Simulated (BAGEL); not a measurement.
**C2H3ClSi (SMILES ClC1=C[SiH2]1) at B3LYP/def2-SVP (density fitting with qzvpp-jkfit)**

What is the energy change on altering one bond length of C2H3ClSi at B3LYP/def2-SVP (density fitting with qzvpp-jkfit)? 

Program for the calculation: BAGEL 1.2.2.

## 1. Starting point

C2H3ClSi has 7 atoms, charge 0, and is taken as a singlet. As SMILES, `ClC1=C[SiH2]1`. The shape is that of a PBE0-D4/def2-TZVP optimisation.

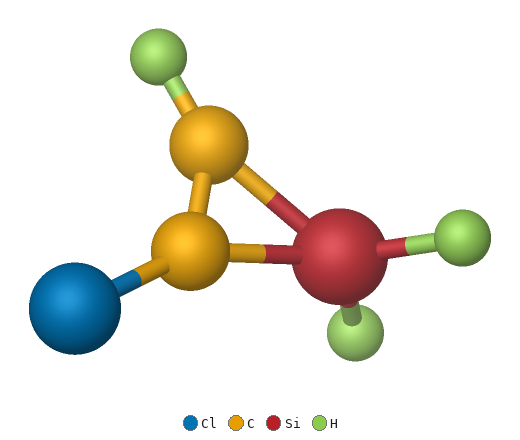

The structure, seen from a chosen angle (chlorine blue, carbon amber, silicon red, hydrogen green).

## 2. A single-point energy at B3LYP/def2-SVP (density fitting with qzvpp-jkfit)

dft.json

```json
{ "bagel" : [

{
  "title" : "molecule",
  "basis" : "svp",
  "df_basis" : "qzvpp-jkfit",
  "angstrom" : true,
  "geometry" : [
    { "atom" : "Cl", "xyz" : [   -1.169200,   -2.293300,    0.411500 ] },
    { "atom" : "C", "xyz" : [   -0.358000,   -0.819900,    0.163200 ] },
    { "atom" : "C", "xyz" : [    0.836800,   -0.330000,    0.466700 ] },
    { "atom" : "Si", "xyz" : [   -0.185900,    0.871600,   -0.438900 ] },
    { "atom" : "H", "xyz" : [    1.727500,   -0.673800,    0.975600 ] },
    { "atom" : "H", "xyz" : [   -0.837800,    2.011300,    0.248800 ] },
    { "atom" : "H", "xyz" : [    0.047800,    1.166200,   -1.872600 ] }
  ]
},
{
  "title" : "ks",
  "xc_func" : "b3lyp"
},
{
  "title" : "print",
  "file" : "orbitals.molden",
  "orbitals" : true
}

]}
```

Started as:

```sh
$ BAGEL_NUM_THREADS=1 BAGEL dft.json > dft.out
```

What it wrote:

```text
* using 1 threads per process

  ===============================================================
  ===============================================================

  *** Geometry ***

  { "atom" : "Cl", "xyz" : [     -2.209468,     -4.333709,      0.777622 ] },
  { "atom" : "C", "xyz" : [     -0.676522,     -1.549386,      0.308403 ] },
  { "atom" : "C", "xyz" : [      1.581323,     -0.623610,      0.881935 ] },
  { "atom" : "Si", "xyz" : [     -0.351300,      1.647085,     -0.829401 ] },
  { "atom" : "H", "xyz" : [      3.264502,     -1.273297,      1.843617 ] },
  { "atom" : "H", "xyz" : [     -1.583213,      3.800806,      0.470164 ] },
  { "atom" : "H", "xyz" : [      0.090329,      2.203799,     -3.538701 ] },

  Number of auxiliary basis functions:      460

  Since a DF basis is specified, we compute 2- and 3-index integrals:
    o Being stored without compression. Storage requirement is 0.023 GB

  Number of basis functions:       79
  Number of electrons      :       46

    * METHOD: MOLECULE                             0.19

  *** Kohn-Sham DFT ***

    * Removing 12306 points whose weight is below 1.00e-10
    * Grid points: 92036

  === Nuclear Repulsion ===
   179.9223186299

       - DIIS with orbital gradients will be used.

  === KS iteration (b3lyp / svp) ===
      0       -797.85177595          0.11870767           0.29
      1       -790.80164429          0.13026160           0.27
      2       -731.31243547          0.17014377           0.27
      3       -812.19069488          0.14435708           0.27
      4       -824.08445256          0.07614833           0.27
      5       -826.84630871          0.02520374           0.27
      6       -827.19607950          0.01906596           0.27
      7       -827.30543246          0.01240813           0.28
      8       -827.36727475          0.00103004           0.28
      9       -827.36764162          0.00065306           0.28
     10       -827.36782189          0.00010500           0.27
     11       -827.36782699          0.00002606           0.27
     12       -827.36782734          0.00000503           0.27
     13       -827.36782735          0.00000077           0.28
     14       -827.36782735          0.00000022           0.27
     15       -827.36782735          0.00000010           0.27
     16       -827.36782735          0.00000006           0.27
     17       -827.36782735          0.00000001           0.27
     18       -827.36782735          0.00000000           0.28
    * SCF iteration converged.

    * Permanent dipole moment:
           (   -0.244002,    -0.333238,     0.030878) a.u.

    * METHOD: KS                                   5.67

    * METHOD: PRINT                                0.02

  ===============================================================
```

Run time: 6.3 s. Hardware: 1 thread of Arm Neoverse V1, shared host; peak memory 0.36 GiB.

## 3. The distorted shape

dft.json

```json
{ "bagel": [

{
  "title": "molecule",
  "basis": "svp",
  "df_basis": "qzvpp-jkfit",
  "angstrom": true,
  "geometry": [
    { "atom": "Cl", "xyz": [   -1.881732,   -2.018271,    0.004396 ] },
    { "atom": "C", "xyz": [   -1.070532,   -0.544871,   -0.243904 ] },
    { "atom": "C", "xyz": [    0.124268,   -0.054971,    0.059596 ] },
    { "atom": "Si", "xyz": [   -0.898432,    1.146629,   -0.846004 ] },
    { "atom": "H", "xyz": [    1.727500,   -0.673800,    0.975600 ] },
    { "atom": "H", "xyz": [   -1.550332,    2.286329,   -0.158304 ] },
    { "atom": "H", "xyz": [   -0.664732,    1.441229,   -2.279704 ] }
  ]
},
{
  "title": "ks",
  "xc_func": "b3lyp"
},
{
  "title": "print",
  "file": "orbitals.molden",
  "orbitals": true
}

]}
```

Started as:

```sh
$ BAGEL_NUM_THREADS=1 BAGEL dft.json > dft.out
```

What it wrote:

```text
* using 1 threads per process

  ===============================================================
  ===============================================================

  *** Geometry ***

  { "atom" : "Cl", "xyz" : [     -3.555958,     -3.813979,      0.008307 ] },
  { "atom" : "C", "xyz" : [     -2.023012,     -1.029657,     -0.460912 ] },
  { "atom" : "C", "xyz" : [      0.234832,     -0.103880,      0.112620 ] },
  { "atom" : "Si", "xyz" : [     -1.697790,      2.166815,     -1.598716 ] },
  { "atom" : "H", "xyz" : [      3.264502,     -1.273297,      1.843617 ] },
  { "atom" : "H", "xyz" : [     -2.929703,      4.320536,     -0.299151 ] },
  { "atom" : "H", "xyz" : [     -1.256161,      2.723528,     -4.308016 ] },

  Number of auxiliary basis functions:      460

  Since a DF basis is specified, we compute 2- and 3-index integrals:
    o Being stored without compression. Storage requirement is 0.023 GB

  Number of basis functions:       79
  Number of electrons      :       46

    * METHOD: MOLECULE                             0.20

  *** Kohn-Sham DFT ***

    * Removing 11616 points whose weight is below 1.00e-10
    * Grid points: 92726

  === Nuclear Repulsion ===
   177.1897392063

       - DIIS with orbital gradients will be used.

  === KS iteration (b3lyp / svp) ===
      0       -797.59392406          0.11126332           0.31
      1       -789.84570240          0.12818802           0.29
      2       -699.49770477          0.18588504           0.29
      3       -812.20274801          0.14142014           0.28
      4       -823.62565382          0.07812752           0.28
      5       -826.75629380          0.02378843           0.29
      6       -826.91901861          0.02579910           0.28
      7       -827.21287526          0.00861249           0.29
      8       -827.23992040          0.00196238           0.29
      9       -827.24201665          0.00121756           0.29
     10       -827.24340130          0.00016203           0.29
     11       -827.24341922          0.00003013           0.28
     12       -827.24341918          0.00002827           0.27
     13       -827.24341957          0.00001419           0.28
     14       -827.24341965          0.00000565           0.28
     15       -827.24341966          0.00000112           0.29
     16       -827.24341966          0.00000039           0.29
     17       -827.24341966          0.00000020           0.29
     18       -827.24341966          0.00000003           0.29
     19       -827.24341966          0.00000002           0.28
     20       -827.24341966          0.00000001           0.28
    * SCF iteration converged.

    * Permanent dipole moment:
           (    0.184721,    -0.452201,     0.257245) a.u.

    * METHOD: KS                                   6.42

    * METHOD: PRINT                                0.02

  ===============================================================
```

Wall time 6.9 s (1 thread of Arm Neoverse V1, shared host); peak memory 0.37 GiB.

## 4. Outcome

At B3LYP/def2-SVP (density fitting with qzvpp-jkfit):

```
                                                         quantity          value
                                        first shape: total energy  -827.36783 Eh
                                       first shape: dipole moment         1.05 D
                                         first shape: HOMO energy       -7.45 eV
                                         first shape: LUMO energy       -0.32 eV
                                       first shape: HOMO–LUMO gap        7.13 eV
                                    distorted shape: total energy  -827.24342 Eh
                                   distorted shape: dipole moment         1.40 D
                                     distorted shape: HOMO energy       -7.30 eV
                                     distorted shape: LUMO energy       -2.69 eV
                                   distorted shape: HOMO–LUMO gap        4.61 eV
energy change with the C3–H5 bond stretched from 1.082 to 1.947 Å       3.385 eV
```

In words: With the C3–H5 bond stretched from 1.082 to 1.947 Å the energy rises by 3.39 eV (327 kJ/mol). The first shape isn't relaxed at this level, so the change isn't measured from a minimum. A restricted reference can't describe the breaking bond well at this length.
